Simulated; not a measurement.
# Te on Cu(111): the work function

The potential energy of an electron, averaged over planes parallel to the surface, for a clean slab of Cu(111) and one with Te on its upper face (r²SCAN). Zero is each slab's Fermi level.

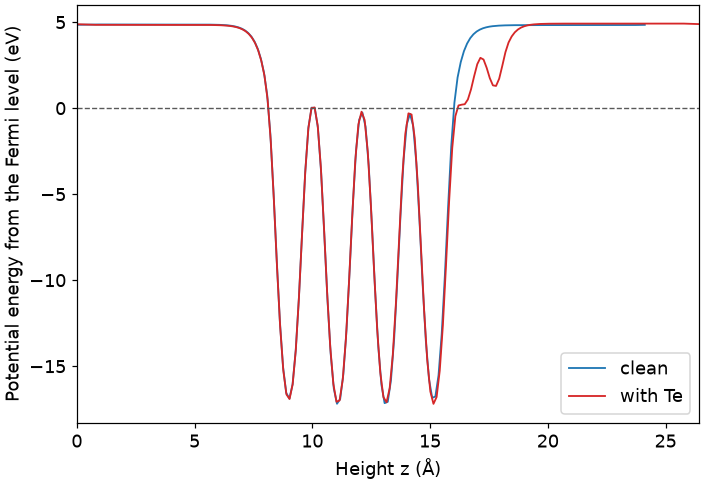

There is one Te atom to 22.6 Å² of surface. Te raises the work function of the covered face from 4.82 to 4.91 eV; the bare lower face of the same slab stays at 4.84 eV. A rise means that the layer carries a dipole with its negative end outwards, of 0.01 e Å for each adsorbate. The slopes at the cell's edges are the counter-step of the dipole correction.

Unless a measurement is named, the values are calculated.

Measured cost of the runs behind these results (r2SCAN, cutoff 500 eV), all on 4 threads of Intel Xeon Gold 6455B (Sapphire Rapids), shared host:

| run | formula | atoms | k-mesh | wall time |
| --- | --- | --- | --- | --- |
| relaxation of atoms | Cu | 4 | 13×13×1 | 27 s |
| relaxation of atoms and DOS | Cu16Te | 17 | 7×7×1 | 5.3 min |
